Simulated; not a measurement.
# How the conductance of TiC/MgO/NbN changes with thickness, part 7 of 8

Aim: the conductance of TiC/MgO/NbN junctions as the barrier thickens. The lower electrode is TiC rock salt(111), the upper one NbN rock salt(111); the barrier is MgO rock salt(111) (O and Mg faces). In the first transport cell, after relaxation, the nearest pair of electrode and barrier is C–O at 1.33 Å, along the normal, at the lower face and Nb–Mg at 3.12 Å, at a slant, at the upper one. All share a net of side 3.033 Å, which strains the lower electrode by -0.9 %, the upper one by -3.0 % and the barrier by +0.9 %, against typed lattice constants near PBE's. The first steps treat the bulk electrodes alone.

PBE DFT, plane waves, PAW files (the session's first sound run).

So far, transmission at the Fermi level (a spin, zone mean): step 5 (the open system: T(E)) 4.7e-5; step 6 (conductance on a fine mesh, atomic planes in the barrier 4, gap between the …) 6.3e-4; step 7 (conductance on a fine mesh, 36 atoms) 7.2e-5; step 10 (conductance, atomic planes in the barrier 14, gap between the electrodes 19.77 Å) 5.9e-8; step 12 (conductance on a fine mesh, atomic planes in the barrier 18, gap between the …) 3.7e-9.

## 15. A check of the settings, 36 atoms

This step: PBE DFT, plane waves, PAW files; ballistic transmission by layer matching between semi-infinite leads; changed: crystal.symmetry = {"detect": false}, scf.mixing.algorithm = "broyden", scf.mixing.beta = 0.1.

System of this step: TiC/MgO/NbN. The cell holds 36 atoms: 8 C, 7 Ti, 3 O, 3 Mg, 8 Nb and 7 N. Cell: a = 3.033 Å, b = 3.033 Å, c = 60.355 Å, α = 90.0°, β = 90.0°, γ = 120.0°. Regions: left electrode, 15 atoms (8 C and 7 Ti); barrier, 6 atoms (3 O and 3 Mg); right electrode, 15 atoms (8 Nb and 7 N). Vacuum lies along c.

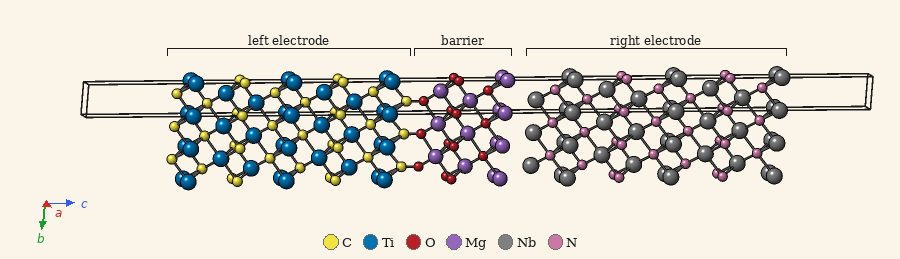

The cell of this step (carbon yellow, titanium blue, oxygen red, magnesium purple, niobium grey, nitrogen pink). Bonds to atoms that aren't drawn are left out. 1×3×1 cells are drawn. Some periodic images of atoms are drawn too.

This run repeats an earlier one, its twin (the spectrum run, 6 atomic planes between the electrodes), with three settings changed (crystal.symmetry.detect, scf.mixing.algorithm, scf.mixing.beta; files written aside). It is meant to test whether the numerical route changes the result or only the time. Where the input is shown as a difference, that is against the step before, not the twin.

Input file input.yaml:

```yaml
crystal:
  lattice:
    - [3.033, 0.0, 0.0]
    - [-1.5165, 2.6266550497, 0.0]
    - [0.0, 0.0, 60.3548238874]
  atoms:
    - { symbol: C, position: [0.66666667, 0.33333333, 0.1159807874] }
    - { symbol: Ti, position: [0.0, 0.0, 0.1368272689] }
    - { symbol: C, position: [0.33333333, 0.66666667, 0.1576737505] }
    - { symbol: Ti, position: [0.66666667, 0.33333333, 0.178520232] }
    - { symbol: C, position: [0.0, 0.0, 0.1993667135] }
    - { symbol: Ti, position: [0.33333333, 0.66666667, 0.220213195] }
    - { symbol: C, position: [0.66666667, 0.33333333, 0.2410596765] }
    - { symbol: Ti, position: [0.0, 0.0, 0.261906158] }
    - { symbol: C, position: [0.33333333, 0.66666667, 0.2827526395] }
    - { symbol: Ti, position: [0.66666667, 0.33333333, 0.303599121] }
    - { symbol: C, position: [0.0, 0.0, 0.3244456025] }
    - { symbol: Ti, position: [0.33333333, 0.66666667, 0.3452920841] }
    - { symbol: C, position: [0.66666667, 0.33333333, 0.3661385656] }
    - { symbol: Ti, position: [0.0, 0.0, 0.3869850471] }
    - { symbol: C, position: [0.33333333, 0.66666667, 0.411676059] }
    - { symbol: O, position: [0.33333333, 0.66666667, 0.4337259373] }
    - { symbol: Mg, position: [0.66666667, 0.33333333, 0.4522470915] }
    - { symbol: O, position: [0.0, 0.0, 0.4721583824] }
    - { symbol: Mg, position: [0.33333333, 0.66666667, 0.4930401781] }
    - { symbol: O, position: [0.66666667, 0.33333333, 0.5127319685] }
    - { symbol: Mg, position: [0.0, 0.0, 0.5341761993] }
    - { symbol: Nb, position: [0.33333333, 0.66666667, 0.5769374605] }
    - { symbol: "N", position: [0.66666667, 0.33333333, 0.5981756447] }
    - { symbol: Nb, position: [0.0, 0.0, 0.6201636115] }
    - { symbol: "N", position: [0.33333333, 0.66666667, 0.6421515782] }
    - { symbol: Nb, position: [0.66666667, 0.33333333, 0.664139545] }
    - { symbol: "N", position: [0.0, 0.0, 0.6861275117] }
    - { symbol: Nb, position: [0.33333333, 0.66666667, 0.7081154785] }
    - { symbol: "N", position: [0.66666667, 0.33333333, 0.7301034453] }
    - { symbol: Nb, position: [0.0, 0.0, 0.752091412] }
    - { symbol: "N", position: [0.33333333, 0.66666667, 0.7740793788] }
    - { symbol: Nb, position: [0.66666667, 0.33333333, 0.7960673455] }
    - { symbol: "N", position: [0.0, 0.0, 0.8180553123] }
    - { symbol: Nb, position: [0.33333333, 0.66666667, 0.840043279] }
    - { symbol: "N", position: [0.66666667, 0.33333333, 0.8620312458] }
    - { symbol: Nb, position: [0.0, 0.0, 0.8840192126] }
  symmetry: { detect: false }
kpoints:
  mp_grid: { grid: [12, 12, 1] }
scf:
  occupations: { method: fermi_dirac, width: 0.1 }
  max_iter: 150
  mixing: { algorithm: broyden, beta: 0.1 }
hamiltonian:
  xc: pbe
output:
  transmission:
    kmesh: [12, 12]
    e_range: [-2, 3]
    de: 0.1
    leads: [[6, 8], [28, 30]]
  dos: { projected: true, e_range: [-6, 5], de: 0.05 }
  write_potential: true
  write_density: true
  volumetric_format: npy
```

Launch:

```
dft run input.yaml --threads 4 --pin off --max-ram 12288MiB --backend cpu --events-out ev --progress --plain --runs-dir out
```

Numbers of over 12 decimals in the logs are rounded to 6 here.

The program printed:

```text
[...]
Crystal: 36 atoms, lattice volume = 480.825 Å³
Basis set: ecut = 420 eV, 9273 PW (Γ)
Bands: 188, of which v1, the nominal top of the filled ones, is band 152 counted from 1 (151 counted from 0)
Symmetry: 1 space group operations
k-points: 74 of 144 (time reversal used)
[...]
SCF iter   1: F=—  HF=-66111.068830 eV  |F-HF|=—  |Δ(HF+E_count)|=         —  Δρ=2.87e-2  dr2=6.97e2  ethr=1.77e-3  ⟨swp⟩=7.7  Hψ=63643  notcnv=0
[...]
SCF iter  28: F=-66109.424000 eV  HF=-66109.424000 eV  |F-HF|=7.58e-8  |Δ(HF+E_count)|=   8.25e-9  Δρ=1.80e-6  dr2=9.23e-8  ethr=3.30e-11  ⟨swp⟩=12.3  Hψ=45662  notcnv=0
SCF 1 converged in 28 iterations: F = -66109.424000 eV  dr2 = 9.23e-8
[...]
transmission: 395 of 3922 steps passed
transmission: 787 of 3922 steps passed
[...]
transmission: 3922 of 3922 steps passed
[...]
SCF converged after 28 iterations
Stability not checked: this state was not tested for a lower state beside it, because the mixer in use, unlike msr1, does not test its closes by its own steps (another_mixer; see scf.mixing.algorithm and scf.lower_state_search)
Free energy (F): -66109.424000 eV
[...]
Internal energy: -66108.922994 eV  (E = F + TS)
E sigma→0 (E₀):  -66109.173497 eV
Entropy (-TS):   -0.501005 eV (-13.917 meV/atom)
Fermi energy:    11.652501 eV
[...]
--- Band table (eV; the first three rows and the last of 74) ---
  k-point 0: bands = [... 148 lower, 11.3639, 11.3639, 11.4616, 11.6523, 11.6523, 11.7470, 11.7470, 11.9293, ... 32 higher]
  k-point 1: bands = [... 148 lower, 11.2287, 11.2794, 11.5349, 11.5422, 11.5781, 11.6025, 11.8311, 11.8633, ... 32 higher]
  k-point 2: bands = [... 148 lower, 11.2184, 11.2197, 11.4141, 11.4280, 11.4757, 11.6708, 11.7668, 11.8736, ... 32 higher]
  k-point 73: bands = [... 148 lower, 11.5609, 11.6984, 11.7006, 11.8907, 12.0580, 12.0792, 12.2662, 12.4709, ... 32 higher]
--- Transmission ---
  basis      : 73 plane waves across, 53 finite elements along
  points     : 74, standing for a mesh of 12 x 12
[...]
channels       : 3.541667e-1 a spin
[...]
slowest decay  : 0.0952 /Å at (-0.4167, 0.3333)
[...]
channels       : 1.750000e0 a spin
[...]
slowest decay  : 0.0101 /Å at (0.3333, 0.3333)
  junction   : crystal 0 to crystal 1, 15.71 to 42.59 Å
    transmission   : 4.743354e-5 a spin
[...]
```

Wall time 21 min (4 threads of Arm Neoverse V1, shared host); peak memory 7 GiB.

This step gave:

```yaml
free_energy: -66109.4240 eV
fermi_energy: 11.65 eV
transmission_at_the_fermi_level_a_spin_zone_mean: 4.74e-5
channels_of_the_lower_lead: 0.3542
channels_of_the_upper_lead: 1.75
potential_step_in_the_upper_lead: 12 meV
```

One spin. Table of transmission, zone mean by energy, zero at the Fermi level:

| energy (eV) | transmission, zone mean |
| --- | --- |
| -2.000 | 9.8e-4 |
| -1.500 | 9.6e-4 |
| -1.400 | 0.0128 |
| -1.000 | 2.2e-4 |
| -0.500 | 2.5e-5 |
| 0.000 | 4.7e-5 |
| 0.500 | 1.2e-4 |
| 1.000 | 2.8e-4 |
| 1.500 | 5.7e-4 |
| 2.000 | 0.0238 |
| 2.500 | 0.0423 |
| 3.000 | 0.0729 |

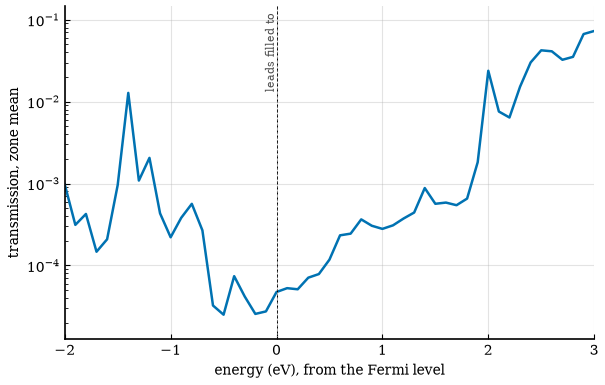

Transmission, zone mean, plotted against energy.

One spin. The open channels, zone mean by energy, zero at the Fermi level:

| energy (eV) | lower lead | upper lead |
| --- | --- | --- |
| -2.00 | 1.94 | 0.903 |
| -1.70 | 1.48 | 0.903 |
| -1.40 | 1.25 | 1.17 |
| -1.10 | 0.958 | 1.25 |
| -0.80 | 0.875 | 1.54 |
| -0.50 | 0.583 | 1.46 |
| -0.20 | 0.375 | 1.67 |
| 0.00 | 0.354 | 1.75 |
| 0.10 | 0.292 | 1.68 |
| 0.40 | 0.542 | 1.85 |
| 0.60 | 0.576 | 2.01 |
| 0.90 | 0.854 | 1.99 |
| 1.20 | 1.05 | 1.91 |
| 1.50 | 0.965 | 1.69 |
| 1.80 | 1.35 | 1.45 |
| 2.10 | 1.35 | 1.49 |
| 2.40 | 1.68 | 1.43 |
| 2.70 | 1.39 | 1.03 |
| 3.00 | 1.92 | 0.993 |

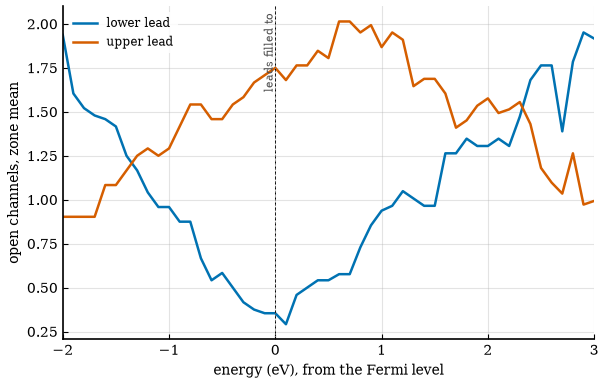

Open channels, zone mean, plotted against energy.

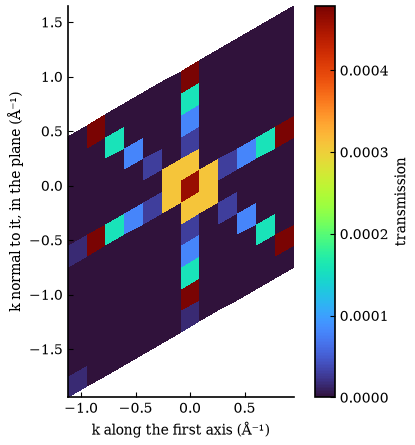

Transmission over k1 and k2. At 0.0000 eV from the Fermi level.

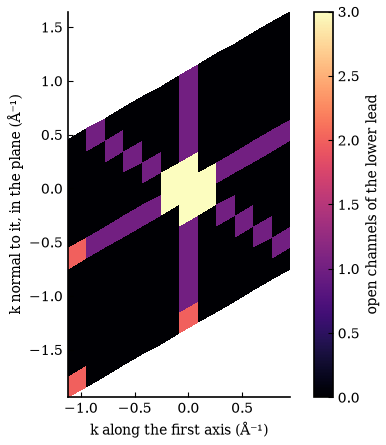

Open channels of the lower lead over k1 and k2. At 0.0000 eV from the Fermi level.

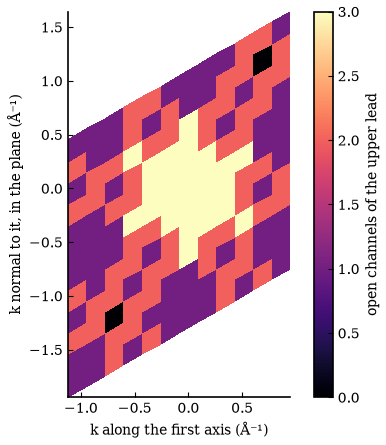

Open channels of the upper lead over k1 and k2. At 0.0000 eV from the Fermi level.

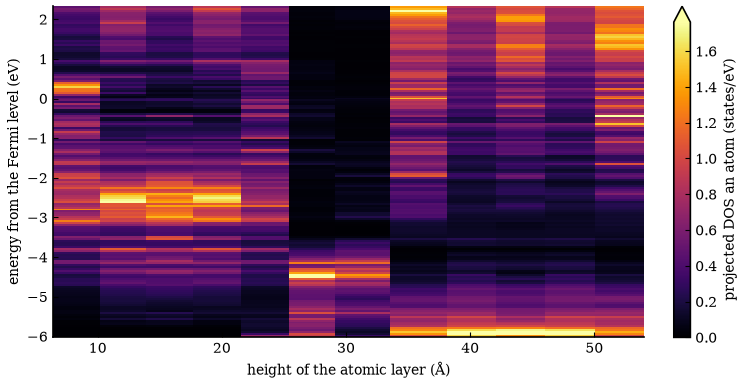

Projected DOS an atom over height of the atomic layer and energy from the Fermi level. Layers: C Ti C Ti C Ti C Ti C Ti C Ti C Ti C O Mg O Mg O Mg Nb N Nb N Nb N Nb N Nb N Nb N Nb N Nb; projections on atoms miss part of the total, and the computed bands can run out at the top of the range; a column is the mean of 3 neighbouring layers, the last of those left over.

The transmission at the Fermi level, both spins, is 9.5e-5 against 9.5e-5 in the twin: no change within 1 %, at 6.1 times the CPU time.

(Part 7 of 8 ends here.)

[Logs are printed without paths, hosts, clocks, repeated set-up lines and the standing remarks that a program may print on its own settings, such as how far it seeks lower states.]

[Hosts, paths, dates, database ids (printed as entryN), source tags and the programs' standing remarks are cut or masked in the printed files.]
